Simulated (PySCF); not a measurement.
C5H6FNSi2

```xyz
15

N     3.8793    0.5431    0.0769
C     2.7346    0.4660    0.0369
C     1.3394    0.3082    0.0000
C     0.5201    1.3359   -0.2566
F     1.0533    2.5624   -0.4883
Si   -1.3728    1.3280   -0.3498
C    -1.9449   -0.4290   -0.0068
C    -1.1528   -1.4691    0.2517
Si    0.7259   -1.4499    0.3399
H    -1.7505    1.7581   -1.7005
H    -1.8703    2.2595    0.6684
H    -3.0189   -0.5859   -0.0264
H    -1.6101   -2.4363    0.4343
H     1.1743   -1.8433    1.6814
H     1.2891   -2.3398   -0.6828
```

Geometry: GFN2-xTB.

Method: PBE0/def2-SVPD, SCF density, gas phase (PySCF 2.14.0).

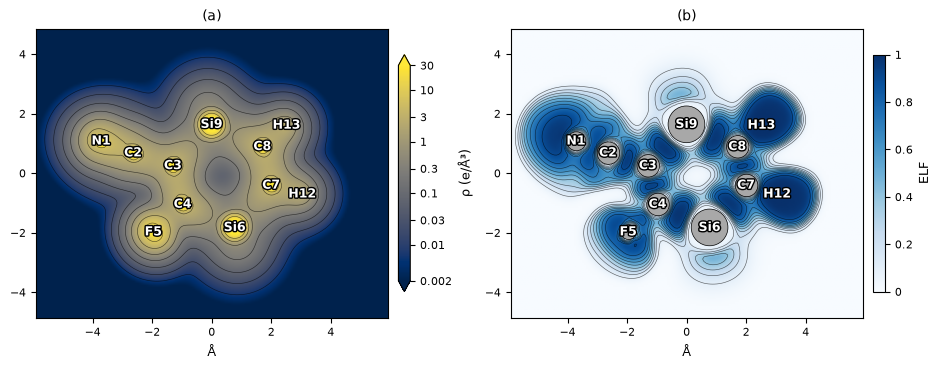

Figure 1. (a) electron density; (b) electron localisation function on the plane of atoms F5, C4 and Si6. Grey discs cover the atomic cores in the ELF map.

**What do the fields say about this system?**

- The section cuts through N, C, F, Si and H sites.
- C–N (1.15 Å): ρ at the midpoint is about 3.6 e/Å³; the ELF peaks at about 0.90 between the atoms: a multiple bond.
- C–C (1.33 Å): ρ is about 2.3 e/Å³ halfway; the ELF peaks at about 0.90 between the atoms: a short, multiple covalent bond.
- C–F (1.36 Å): the density is about 2.2 e/Å³ at the midpoint, with its minimum of 1.7 e/Å³ about 0.5 Å from C; the ELF peaks at about 0.85 between the atoms: a polar covalent bond.
- C–Si (1.88 Å): ρ at the midpoint is about 0.96 e/Å³; the ELF peaks at about 1 between the atoms (localised, covalent bonding).
- C–H (1.09 Å): ρ at the midpoint is about 2 e/Å³; the ELF climbs to about 1 towards the hydrogen, as it does in any bond to H (a covalent bond by its length).
- The ELF also peaks beside N1, away from the bonds: lone-pair regions.

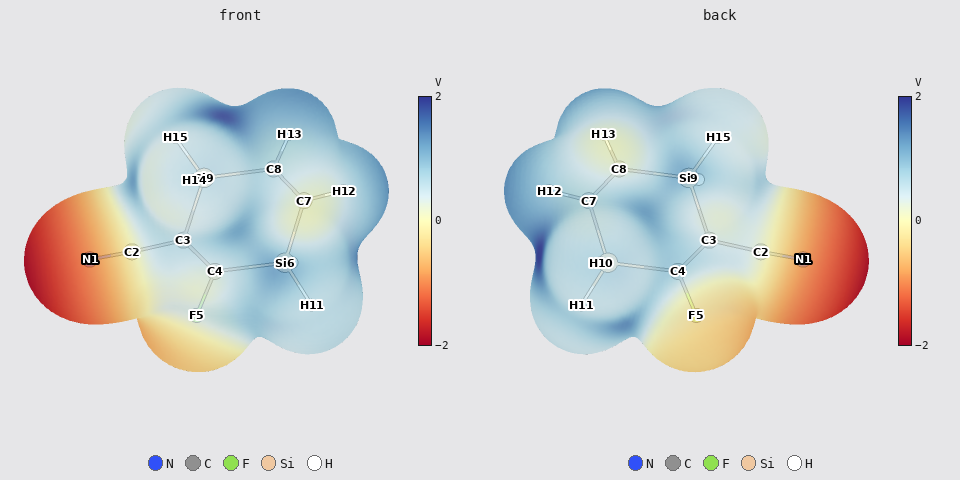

Figure 2. The molecular electrostatic potential painted on the density surface at 0.002 e/bohr³, seen from the front and from behind; red is negative and blue positive.

**Where is the surface potential most negative and most positive?**

The most negative region (about −1.9 V, or −44 kcal/mol for a unit charge) lies over N1, the most positive (about +1.9 V, or +44 kcal/mol for a unit charge) over Si6 and Si9. N1 is a likely acceptor of a hydrogen bond.

Timing: the TDDFT PBE0/def2-SVPD run behind this (15 atoms in its input) took 35 s (wall time) on one thread of Intel Xeon 6975P-C, with a peak memory of 0.95 GiB. The host was shared with other jobs, which can slow a run.
